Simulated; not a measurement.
# KAs6: what a guessed cell relaxes into, part 3 of 3

Where does this trial cell of KAs6 go when cell and atoms are let free?

DFT PBE, scalar-relativistic, plane waves, PAW.

**4. Relaxation on the finer mesh**

The end of the coarse run is made exact in the group found at a tolerance of 0.06 Å and reduced to its primitive cell.

File input.yaml:

```yaml
crystal:
  lattice:
    - [6.4114018446, 0.0, 0.0]
    - [0.0, 6.4114018446, 0.0]
    - [0.0, 0.0, 6.4114018446]
  atoms:
    - { symbol: K, position: [0.5, 0.5, 0.5] }
    - { symbol: As, position: [0.0, 0.0, 0.3079797811] }
    - { symbol: As, position: [0.0, 0.0, 0.6920202189] }
    - { symbol: As, position: [0.3079797811, 0.0, 0.0] }
    - { symbol: As, position: [0.6920202189, 0.0, 0.0] }
    - { symbol: As, position: [0.0, 0.3079797811, 0.0] }
    - { symbol: As, position: [0.0, 0.6920202189, 0.0] }
basis:
  ecutwfc: 420
kpoints:
  mp_grid: { grid: [6, 6, 6] }
hamiltonian:
  xc: pbe
scf:
  occupations: { method: gaussian, width: 0.1 }
output:
  forces: true
  stress: true
  eigenvalues: true
  write_density: true
  write_potential: true
  elf: true
  volumetric_format: npy
relax:
  adjacent_minimum: "off"
  f_tol: 0.01
  max_steps: 80
  cell: { stress_tol: 0.05 }
```

The run is started by

```
dft run input.yaml --threads 1 --pin off --max-ram 2048MiB --backend cpu --events-out ev --progress --plain --runs-dir out
```

The log of the run:

```text
Warning: RAYON_NUM_THREADS=1 ignored (pool sized by the plan → 1); use --threads N
[... 9 set-up lines as earlier in the session ...]
Crystal: 7 atoms, lattice volume = 263.548 Å³
Basis set: ecut = 420 eV, 5137 PW (Γ), exchange–correlation on 90×90×90 points (8 copies of the dense FFT grid, shifted against one another)
Bands: 60, of which v1, the nominal top of the filled ones, is band 50 counted from 1 (49 counted from 0)
[... 1 set-up line as earlier in the session ...]
Space group: Pm-3m (ITA 221), of the structure as read, at distance tolerance 6.4e-5 Å
k-points: 20 of 216
[... 8 set-up lines as earlier in the session ...]
SCF iter   1: F=—  HF=-30671.847648 eV  |F-HF|=—  |Δ(HF+E_count)|=         —  Δρ=2.47e-3  dr2=1.83e-2  ethr=1.77e-3  ⟨swp⟩=6.0  Hψ=4259  notcnv=0  defer=1
preconditioner: auto → LDOS  [metal: Δε(μ)=0.088 eV  Ē_g=9.801 eV  σ=0.100 eV  W_gap=0.41  n_scr=56 (ndim 8)  ℏωp=13.9 eV  f_vac=0.319  D(μ)=6.28/eV (n_scr^D=32)  β→1.0]
SCF iter   2: F=—  HF=-30671.858253 eV  |F-HF|=—  |Δ(HF+E_count)|=   1.06e-2  Δρ=1.42e-3  dr2=1.29e-2  ethr=1.85e-5  ⟨swp⟩=2.8  Hψ=2483  notcnv=0  defer=64
SCF iter   3: F=—  HF=-30671.855055 eV  |F-HF|=—  |Δ(HF+E_count)|=   3.20e-3  Δρ=3.93e-4  dr2=6.63e-4  ethr=1.30e-5  ⟨swp⟩=3.0  Hψ=2256  notcnv=0  defer=64
SCF iter   4: F=—  HF=-30671.855465 eV  |F-HF|=—  |Δ(HF+E_count)|=   4.10e-4  Δρ=8.39e-5  dr2=2.02e-5  ethr=6.70e-7  ⟨swp⟩=2.0  Hψ=1379  notcnv=0  defer=64
SCF iter   5: F=—  HF=-30671.855564 eV  |F-HF|=—  |Δ(HF+E_count)|=   9.89e-5  Δρ=2.29e-5  dr2=1.48e-6  ethr=2.04e-8  ⟨swp⟩=2.0  Hψ=1545  notcnv=0  defer=61
SCF iter   6: F=-30671.855566 eV  HF=-30671.855566 eV  |F-HF|=6.70e-8  |Δ(HF+E_count)|=   2.04e-6  Δρ=4.09e-6  dr2=6.99e-8  ethr=1.01e-10  ⟨swp⟩=12.2  Hψ=8231  notcnv=0
SCF 1 converged in 6 iterations: F = -30671.855566 eV  dr2 = 6.99e-8
relax step   1: F+E_penalty+E_count = -30671.85556596 eV  Δ(F+E_penalty+E_count) = +0.000e0 eV  max|allowed force component| = 7.299e-2 eV/Å  Δτ_max = 0.0000 Å  P = +0.213 GPa  Ω = 263.548 Å³  (6 SCF iters, dr2 threshold 1.00e-7 eV, accepted)
Crystal: 7 atoms, lattice volume = 264.870 Å³
Basis set: ecut = 420 eV, 5185 PW (Γ), exchange–correlation on 90×90×90 points (8 copies of the dense FFT grid, shifted against one another)
[... 2 set-up lines as earlier in the session ...]
iter 1 solved again at ethr=1.12e-7 eV; its pass at ethr=3.10e-3 eV (dr2=1.11e-4 eV) is discarded
SCF iter   1: F=—  HF=-30671.857966 eV  |F-HF|=—  |Δ(HF+E_count)|=         —  Δρ=2.40e-4  dr2=1.29e-4  ethr=1.12e-7  ⟨swp⟩=2.5  Hψ=4873  notcnv=0
preconditioner: auto → LDOS  [metal: Δε(μ)=0.070 eV  Ē_g=9.781 eV  σ=0.100 eV  W_gap=0.35  n_scr=56 (ndim 8)  ℏωp=13.9 eV  f_vac=0.328  D(μ)=6.26/eV (n_scr^D=32)  β→1.0]
SCF iter   2: F=—  HF=-30671.858033 eV  |F-HF|=—  |Δ(HF+E_count)|=   6.67e-5  Δρ=6.82e-5  dr2=1.37e-5  ethr=1.12e-7  ⟨swp⟩=2.0  Hψ=1593  notcnv=0
SCF iter   3: F=—  HF=-30671.858033 eV  |F-HF|=—  |Δ(HF+E_count)|=   3.61e-7  Δρ=2.45e-5  dr2=3.69e-6  ethr=1.38e-8  ⟨swp⟩=3.0  Hψ=2380  notcnv=0
SCF iter   4: F=-30671.858032 eV  HF=-30671.858032 eV  |F-HF|=1.43e-8  |Δ(HF+E_count)|=   9.79e-7  Δρ=7.55e-6  dr2=1.73e-7  ethr=3.36e-10  ⟨swp⟩=7.7  Hψ=8186  notcnv=0
SCF 2 converged in 4 iterations: F = -30671.858032 eV  dr2 = 1.73e-7
relax step   2: F+E_penalty+E_count = -30671.85803217 eV  Δ(F+E_penalty+E_count) = -2.466e-3 eV  max|allowed force component| = 7.333e-2 eV/Å  Δτ_max = 0.0030 Å  P = +0.086 GPa  Ω = 264.870 Å³  energy of the carried Pulay correction = -8.934e-5 eV  (4 SCF iters, dr2 threshold 3.33e-7 eV, accepted)
Crystal: 7 atoms, lattice volume = 267.631 Å³
iter 1 solved again at ethr=1.06e-5 eV; its pass at ethr=3.10e-3 eV (dr2=1.05e-2 eV) is discarded
SCF iter   1: F=—  HF=-30671.852249 eV  |F-HF|=—  |Δ(HF+E_count)|=         —  Δρ=2.92e-3  dr2=1.08e-2  ethr=1.06e-5  ⟨swp⟩=2.0  Hψ=4464  notcnv=0
preconditioner: auto → LDOS  [metal: Δε(μ)=0.080 eV  Ē_g=9.769 eV  σ=0.100 eV  W_gap=0.42  n_scr=56 (ndim 8)  ℏωp=13.8 eV  f_vac=0.336  D(μ)=4.23/eV (n_scr^D=26)  β→1.0]
SCF iter   2: F=—  HF=-30671.852726 eV  |F-HF|=—  |Δ(HF+E_count)|=   4.77e-4  Δρ=4.86e-4  dr2=1.34e-3  ethr=1.06e-5  ⟨swp⟩=2.0  Hψ=1502  notcnv=0
SCF iter   3: F=—  HF=-30671.852780 eV  |F-HF|=—  |Δ(HF+E_count)|=   5.38e-5  Δρ=3.59e-4  dr2=8.40e-4  ethr=1.35e-6  ⟨swp⟩=3.0  Hψ=2540  notcnv=0
SCF iter   4: F=—  HF=-30671.852614 eV  |F-HF|=—  |Δ(HF+E_count)|=   1.65e-4  Δρ=1.17e-4  dr2=6.85e-5  ethr=8.49e-7  ⟨swp⟩=2.0  Hψ=1412  notcnv=0
SCF iter   5: F=—  HF=-30671.852618 eV  |F-HF|=—  |Δ(HF+E_count)|=   3.90e-6  Δρ=3.40e-5  dr2=5.07e-6  ethr=6.92e-8  ⟨swp⟩=2.0  Hψ=1495  notcnv=0
SCF iter   6: F=-30671.852618 eV  HF=-30671.852618 eV  |F-HF|=3.00e-8  |Δ(HF+E_count)|=   2.21e-7  Δρ=4.94e-6  dr2=9.96e-8  ethr=3.39e-10  ⟨swp⟩=8.0  Hψ=8442  notcnv=0
SCF 3 converged in 6 iterations: F = -30671.852618 eV  dr2 = 9.96e-8
relax step   3: F+E_penalty+E_count = -30671.85261806 eV  Δ(F+E_penalty+E_count) = +5.414e-3 eV  max|allowed force component| = 1.696e-1 eV/Å  Δτ_max = 0.0446 Å  P = +0.317 GPa  Ω = 267.631 Å³  energy of the carried Pulay correction = -2.745e-4 eV  (6 SCF iters, dr2 threshold 3.36e-7 eV, rejected (line search))
Crystal: 7 atoms, lattice volume = 267.372 Å³
iter 1 solved again at ethr=3.22e-6 eV; its pass at ethr=3.10e-3 eV (dr2=3.18e-3 eV) is discarded
SCF iter   1: F=—  HF=-30671.863091 eV  |F-HF|=—  |Δ(HF+E_count)|=         —  Δρ=1.74e-3  dr2=3.52e-3  ethr=3.22e-6  ⟨swp⟩=2.1  Hψ=4390  notcnv=0
preconditioner: auto → LDOS  [metal: Δε(μ)=0.034 eV  Ē_g=9.735 eV  σ=0.100 eV  W_gap=0.19  n_scr=56 (ndim 8)  ℏωp=13.8 eV  f_vac=0.333  D(μ)=5.56/eV (n_scr^D=26)  β→1.0]
SCF iter   2: F=—  HF=-30671.863479 eV  |F-HF|=—  |Δ(HF+E_count)|=   3.88e-4  Δρ=2.93e-4  dr2=5.57e-4  ethr=3.22e-6  ⟨swp⟩=2.1  Hψ=1620  notcnv=0
SCF iter   3: F=—  HF=-30671.863440 eV  |F-HF|=—  |Δ(HF+E_count)|=   3.88e-5  Δρ=2.17e-4  dr2=2.71e-4  ethr=5.62e-7  ⟨swp⟩=2.1  Hψ=2195  notcnv=0
SCF iter   4: F=—  HF=-30671.863391 eV  |F-HF|=—  |Δ(HF+E_count)|=   4.85e-5  Δρ=7.75e-5  dr2=2.68e-5  ethr=2.73e-7  ⟨swp⟩=2.0  Hψ=1413  notcnv=0
SCF iter   5: F=—  HF=-30671.863451 eV  |F-HF|=—  |Δ(HF+E_count)|=   5.92e-5  Δρ=2.28e-5  dr2=2.13e-6  ethr=2.71e-8  ⟨swp⟩=2.4  Hψ=1747  notcnv=0
SCF iter   6: F=—  HF=-30671.863420 eV  |F-HF|=—  |Δ(HF+E_count)|=   3.03e-5  Δρ=2.83e-6  dr2=2.72e-8  ethr=2.16e-9  ⟨swp⟩=2.5  Hψ=1839  notcnv=0
SCF iter   7: F=—  HF=-30671.863420 eV  |F-HF|=—  |Δ(HF+E_count)|=   1.07e-8  Δρ=6.17e-7  dr2=6.68e-10  ethr=2.75e-11  ⟨swp⟩=2.0  Hψ=2196  notcnv=0
SCF iter   8: F=-30671.863420 eV  HF=-30671.863420 eV  |F-HF|=8.73e-11  |Δ(HF+E_count)|=   1.90e-9  Δρ=1.28e-7  dr2=3.21e-11  ethr=1.00e-12  ⟨swp⟩=6.2  Hψ=5511  notcnv=0
the search or the solves at the SCF's close seem to have found levels that the self-consistency loop had missed (the run counts 1). By its estimate they hold under 1e-12 electrons; where the run keeps them, the occupations were computed again with them
SCF 4 converged in 8 iterations: F = -30671.863420 eV  dr2 = 3.21e-11
relax step   4: F+E_penalty+E_count = -30671.86342035 eV  Δ(F+E_penalty+E_count) = -5.388e-3 eV  max|allowed force component| = 2.396e-2 eV/Å  Δτ_max = 0.0169 Å  P = -0.033 GPa  Ω = 267.372 Å³  energy of the carried Pulay correction = -2.572e-4 eV  (8 SCF iters, accepted)
Crystal: 7 atoms, lattice volume = 267.518 Å³
iter 1 solved again at ethr=9.67e-8 eV; its pass at ethr=3.10e-3 eV (dr2=9.57e-5 eV) is discarded
SCF iter   1: F=—  HF=-30671.863688 eV  |F-HF|=—  |Δ(HF+E_count)|=         —  Δρ=2.92e-4  dr2=1.07e-4  ethr=9.67e-8  ⟨swp⟩=2.2  Hψ=4183  notcnv=0
preconditioner: auto → LDOS  [metal: Δε(μ)=0.013 eV  Ē_g=9.743 eV  σ=0.100 eV  W_gap=0.07  n_scr=56 (ndim 8)  ℏωp=13.8 eV  f_vac=0.333  D(μ)=5.30/eV (n_scr^D=26)  β→1.0]
SCF iter   2: F=—  HF=-30671.863697 eV  |F-HF|=—  |Δ(HF+E_count)|=   8.95e-6  Δρ=4.95e-5  dr2=1.41e-5  ethr=9.67e-8  ⟨swp⟩=2.0  Hψ=1505  notcnv=0
SCF iter   3: F=—  HF=-30671.863724 eV  |F-HF|=—  |Δ(HF+E_count)|=   2.70e-5  Δρ=3.30e-5  dr2=6.28e-6  ethr=1.43e-8  ⟨swp⟩=2.9  Hψ=2456  notcnv=0
SCF iter   4: F=—  HF=-30671.863723 eV  |F-HF|=—  |Δ(HF+E_count)|=   1.08e-6  Δρ=1.08e-5  dr2=4.69e-7  ethr=6.34e-9  ⟨swp⟩=2.0  Hψ=1415  notcnv=0
SCF iter   5: F=—  HF=-30671.863723 eV  |F-HF|=—  |Δ(HF+E_count)|=   4.75e-8  Δρ=3.41e-6  dr2=4.11e-8  ethr=4.73e-10  ⟨swp⟩=2.0  Hψ=1495  notcnv=0
SCF iter   6: F=-30671.863723 eV  HF=-30671.863723 eV  |F-HF|=1.89e-10  |Δ(HF+E_count)|=   2.23e-9  Δρ=4.86e-7  dr2=8.13e-10  ethr=3.62e-11  ⟨swp⟩=7.1  Hψ=6203  notcnv=0
SCF 5 converged in 6 iterations: F = -30671.863723 eV  dr2 = 8.13e-10
relax step   5: F+E_penalty+E_count = -30671.86372303 eV  Δ(F+E_penalty+E_count) = -3.027e-4 eV  max|allowed force component| = 1.508e-4 eV/Å  Δτ_max = 0.0044 Å  P = +0.000 GPa  Ω = 267.518 Å³  energy of the carried Pulay correction = -2.670e-4 eV  (6 SCF iters, dr2 threshold 3.59e-8 eV, accepted)
Initial wavefunctions: pseudopotential atomic-orbital guess (no wavefunctions were taken with the density)
iter 1 solved again at ethr=4.26e-8 eV; its pass at ethr=3.10e-3 eV (dr2=4.22e-5 eV) is discarded
SCF iter   1: F=—  HF=-30671.863946 eV  |F-HF|=—  |Δ(HF+E_count)|=         —  Δρ=1.13e-5  dr2=3.48e-8  ethr=4.26e-8  ⟨swp⟩=3.1  Hψ=7111  notcnv=0
preconditioner: auto → LDOS  [metal: Δε(μ)=0.013 eV  Ē_g=9.742 eV  σ=0.100 eV  W_gap=0.07  n_scr=56 (ndim 8)  ℏωp=13.8 eV  f_vac=0.333  D(μ)=5.30/eV (n_scr^D=26)  β→1.0]
SCF iter   2: F=—  HF=-30671.864002 eV  |F-HF|=—  |Δ(HF+E_count)|=   5.68e-5  Δρ=2.57e-6  dr2=1.32e-8  ethr=3.52e-11  ⟨swp⟩=2.0  Hψ=2199  notcnv=0
SCF iter   3: F=—  HF=-30671.864002 eV  |F-HF|=—  |Δ(HF+E_count)|=   1.72e-7  Δρ=8.73e-7  dr2=6.27e-10  ethr=1.34e-11  ⟨swp⟩=2.0  Hψ=2199  notcnv=0
SCF iter   4: F=—  HF=-30671.864002 eV  |F-HF|=—  |Δ(HF+E_count)|=   1.01e-7  Δρ=1.71e-7  dr2=2.78e-11  ethr=1.00e-12  ⟨swp⟩=5.3  Hψ=6413  notcnv=0
SCF iter   5: F=-30671.864002 eV  HF=-30671.864002 eV  |F-HF|=3.64e-12  |Δ(HF+E_count)|=   2.28e-9  Δρ=4.44e-8  dr2=8.73e-12  ethr=1.00e-12  ⟨swp⟩=5.2  Hψ=5087  notcnv=0
SCF 6 converged in 5 iterations: F = -30671.864002 eV  dr2 = 8.73e-12
relax step   6: F+E_penalty+E_count = -30671.86400227 eV  Δ(F+E_penalty+E_count) = -2.792e-4 eV  max|allowed force component| = 1.673e-4 eV/Å  Δτ_max = 0.0000 Å  P = +0.001 GPa  Ω = 267.518 Å³  stress off target by 9.43e-4 GPa  SCF on the basis re-selected at this cell (its energy is not comparable with the rows above)  (5 SCF iters)
basis re-selected at this cell: Δ(F+E_penalty+E_count) = -2.792e-4 eV, ΔP = +0.001 GPa vs the last step (what re-selecting the basis moved, of the pressure what is left beyond the Pulay correction that the steps carried, after the strain that the cell walked since its last selection, with what the two solves' SCF thresholds leave and, on support functions, any second-order correction that the steps lacked; it is no measure of the basis error at this ecutwfc). This SCF's stress stands 9.43e-4 GPa from its target on what of the cell is left free (relax.cell.stress_tol is 5.00e-2 GPa) and its largest allowed force component is 1.67e-4 eV/Å (relax.f_tol is 1.00e-2 eV/Å): within both
SCF converged after 5 iterations
Free energy (F): -30671.864002 eV
Harris-Foulkes:  -30671.864002 eV  (|F-HF|=3.64e-12)
Internal energy: -30671.837490 eV  (E = F + TS)
E sigma→0 (E₀):  -30671.850746 eV
Entropy (-TS):   -0.026513 eV (-3.788 meV/atom)
Fermi energy:    4.399781 eV
--- Per-component energies (eV) ---
  E_band       = -2048.778751
  E_kinetic    = 862.644509
  E_local      = -17634.103335  (includes V_loc(G=0)·N_el)
  E_nonlocal   = -4013.888671
  E_hartree    = 8998.677393
  E_xc         = -606.719240
  E_vxc        = -634.556820  (∫ρ·V_xc dr)
  E_paw        = -11786.345686  (= ΣΔE_a)
  E_vpaw       = 1373.770595  (= ΣTr[D̂ρ^β])
  E_aug_tail   = 0.000037  (compensation charges beyond the density's cutoff)
  E_ewald      = -6492.102497
  E_smearing   = -0.026513  (= −TS)
  E_closure    = -0.000000  (closes the sum)
  Σ components = -30671.864002   (vs F -30671.864002, Δ=0.00e0)
--- Forces (eV/Å), atoms counted from 1 ---
  atom   1  K     -0.00000000     0.00000000     0.00000000
  atom   2  As     0.00000000     0.00000000    -0.00016730
  atom   3  As    -0.00000000    -0.00000000     0.00016730
  atom   4  As    -0.00016730     0.00000000     0.00000000
  atom   5  As     0.00016730    -0.00000000    -0.00000000
  atom   6  As     0.00000000    -0.00016730    -0.00000000
  atom   7  As    -0.00000000     0.00016730     0.00000000
  max |Σ_I F_I| component: 3.04e-18 eV/Å
--- Stress (GPa, compression-positive) ---
        0.000943       0.000000       0.000000
        0.000000       0.000943      -0.000000
        0.000000      -0.000000       0.000943
  P = ⅓ Tr σ = 0.0009 GPa (0.009 kbar)
--- Band table (eV; the first three rows and the last of 20) ---
  k-point 0: bands = ["-31.5711", "-31.5357", "-31.5357", "-31.5030", "-31.5030", "-31.5030", "-31.4930", "-31.4930", "-31.4930", "-31.4912", "-31.4912", "-31.4912", "-31.4534", "-31.4534", "-31.4534", "-31.4351", "-31.4351", "-31.4346", "-31.4346", "-31.4346", "-31.4346", "-31.4242", "-31.4242", "-31.4242", "-31.4164", "-31.4164", "-31.4164", "-31.4157", "-31.4157", "-31.4038", "-27.6546", "-11.1015", "-11.1015", "-11.1015", "-9.4782", "-6.2102", "-6.2102", "-5.5337", "-5.5337", "-5.5337", "-1.9500", "1.7207", "1.7207", "1.7207", "2.7996", "2.7996", "2.7996", "3.2517", "3.2517", "3.2517", "4.9411", "4.9411", "5.6764", "7.0462", "7.0462", "7.0462", "7.9248", "7.9248", "8.6715", "8.6715"]
  k-point 1: bands = ["-31.5694", "-31.5386", "-31.5357", "-31.5053", "-31.5053", "-31.5014", "-31.4970", "-31.4970", "-31.4930", "-31.4912", "-31.4833", "-31.4833", "-31.4537", "-31.4532", "-31.4532", "-31.4368", "-31.4368", "-31.4351", "-31.4349", "-31.4347", "-31.4346", "-31.4242", "-31.4242", "-31.4235", "-31.4171", "-31.4160", "-31.4159", "-31.4159", "-31.4157", "-31.4035", "-27.6546", "-11.1018", "-11.1015", "-11.1015", "-9.4331", "-6.6373", "-6.2095", "-5.5292", "-5.5292", "-5.1251", "-1.7368", "1.4500", "1.4500", "1.7243", "2.3318", "2.9212", "2.9212", "3.2073", "3.5829", "3.5829", "4.4853", "4.9431", "5.9641", "7.0211", "7.0211", "7.4139", "8.1446", "8.1785", "8.4183", "8.4183"]
  k-point 2: bands = ["-31.5653", "-31.5450", "-31.5357", "-31.5092", "-31.5092", "-31.4985", "-31.4981", "-31.4981", "-31.4929", "-31.4913", "-31.4745", "-31.4745", "-31.4544", "-31.4525", "-31.4525", "-31.4420", "-31.4420", "-31.4354", "-31.4351", "-31.4346", "-31.4337", "-31.4242", "-31.4242", "-31.4221", "-31.4185", "-31.4169", "-31.4157", "-31.4151", "-31.4151", "-31.4030", "-27.6546", "-11.1023", "-11.1014", "-11.1014", "-9.3297", "-7.1349", "-6.2080", "-5.5201", "-5.5201", "-4.6968", "-1.0769", "1.1092", "1.1092", "1.2275", "1.7314", "2.9657", "2.9657", "3.1236", "3.9382", "4.3576", "4.3576", "4.9470", "6.6380", "6.8700", "6.8700", "7.6573", "7.9030", "7.9030", "8.6686", "8.6733"]
  k-point 19: bands = ["-31.5483", "-31.5483", "-31.5483", "-31.5217", "-31.5217", "-31.5217", "-31.4812", "-31.4690", "-31.4690", "-31.4690", "-31.4656", "-31.4656", "-31.4656", "-31.4640", "-31.4640", "-31.4640", "-31.4456", "-31.4456", "-31.4376", "-31.4321", "-31.4321", "-31.4214", "-31.4214", "-31.4214", "-31.4187", "-31.4187", "-31.4157", "-31.4157", "-31.4157", "-31.4009", "-27.6545", "-11.1020", "-11.1020", "-11.1020", "-8.6640", "-7.3199", "-7.3199", "-7.3199", "-2.9890", "-2.9890", "0.2555", "0.2555", "0.2555", "0.4240", "0.4240", "0.4240", "3.3481", "5.1666", "5.1666", "5.1666", "5.3948", "5.3948", "5.3948", "6.1952", "6.1952", "6.1952", "6.2837", "8.4525", "8.4525", "8.4525"]
--- Relaxed structure (5 steps of the walk, 4 accepted, 1 SCFs on fresh bases) ---
  F+E_penalty+E_count = -30671.86400227 eV   max|allowed force component| = 1.673e-4 eV/Å   (the final SCF, on the basis selected at the relaxed cell)
  cell:  # Å, volume = 267.5178 Å³
    - [6.443436239270403, -2.3672888899759775e-34, -1.3240768367662244e-34]
    - [-3.009265538105056e-34, 6.443436239270403, 1.6049416203226967e-35]
    - [-3.5709951052179995e-34, 1.6049416203226967e-35, 6.443436239270403]
  atoms:
    - { symbol: K, position: [0.5, 0.5, 0.5] }
    - { symbol: As, position: [2.319158699752839e-19, 2.8989483746910484e-19, 0.3041804181760884] }
    - { symbol: As, position: [2.31915869975284e-19, 2.898948374691048e-19, 0.6958195818239115] }
    - { symbol: As, position: [0.3041804181760884, 2.898948374691048e-19, 9.663161248970163e-20] }
    - { symbol: As, position: [0.6958195818239115, 2.8989483746910484e-19, 9.663161248970164e-20] }
    - { symbol: As, position: [2.3191586997528387e-19, 0.3041804181760884, 9.663161248970161e-20] }
    - { symbol: As, position: [2.3191586997528397e-19, 0.6958195818239115, 9.663161248970164e-20] }
```

Wall time 95 s (1 thread of Arm Neoverse V2, shared host); peak memory 0.59 GiB.

Step by step:

```
step  E - E(step 1) (eV/cell)  largest force component (eV/Å)  pressure (GPa)  volume (Å³)
   1                   0.0000                          0.0730            0.21       263.55
   2                  -0.0025                          0.0733            0.09       264.87
   3                   0.0029                          0.1696            0.32       267.63
   4                  -0.0079                          0.0240           -0.03       267.37
   5                  -0.0082                          0.0002            0.00       267.52
   6                  -0.0084                          0.0002            0.00       267.52
```

Step 1 is the start. Step 6 repeats the geometry before it on a plane-wave basis chosen anew for that cell, so its energy need not be comparable with the rows above. Step 3 was tried and not accepted.

|  | before | after | change |
| --- | --- | --- | --- |
| a (Å) | 6.411 | 6.443 | +0.5 % |
| b (Å) | 6.411 | 6.443 | +0.5 % |
| c (Å) | 6.411 | 6.443 | +0.5 % |
| volume (Å³/atom) | 37.65 | 38.22 | +1.5 % |
| shortest distance (Å) | 2.462 | 2.524 | +2.5 % |
| space group (0.01 Å) | Pm-3m | Pm-3m | same |

Forces and stress were held to the start's 48 operations: a distortion of lower symmetry was not tested.

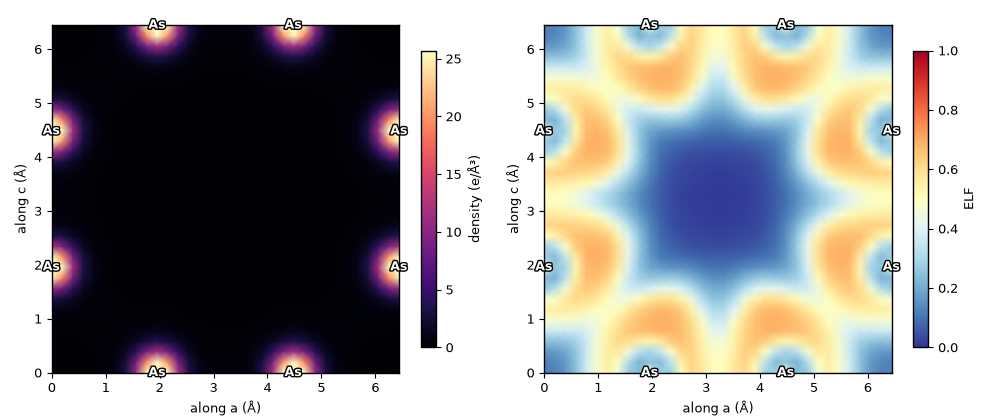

Density (left) and ELF (right) in a lattice plane of the grid's cell (edges 6.44 and 6.44 Å, at 0.000 of the third edge), which holds As. Only atoms in the plane are labelled; the density scale stops at 25.70 e/Å³. Both are smooth fields of the valence electrons: close to the nuclei they are not physical.

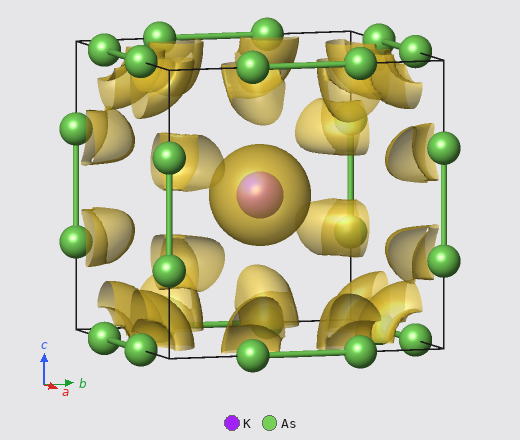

Surface of ELF = 0.63, drawn in one cell.

The highest ELF values outside the cores: 0.69 beside As, off the lines to its neighbours, 0.9 Å from As.

**5. What came out**

This closing draws on all 3 parts. Changes of volume or cell count from the first structure of part 1.

| quantity | value |
| --- | --- |
| symmetry at the end (tolerance 0.05 Å) | space group Pm-3m (No. 221) |
| conventional cell | a = 6.443 Å, b = 6.443 Å, c = 6.443 Å, α = 90.00°, β = 90.00°, γ = 90.00° |
| volume | 38.22 Å³/atom |
| energy over the elements | +0.39 eV/atom |
| gap on the mesh | none (metal) |

**Reading.** The space group Pm-3m (No. 221) is kept, and the volume per atom grows by 56.1 % from the first guess. With a positive formation energy it can't be a ground state. No finished test with a distortion of lower symmetry is shown, so the end may be a saddle point.
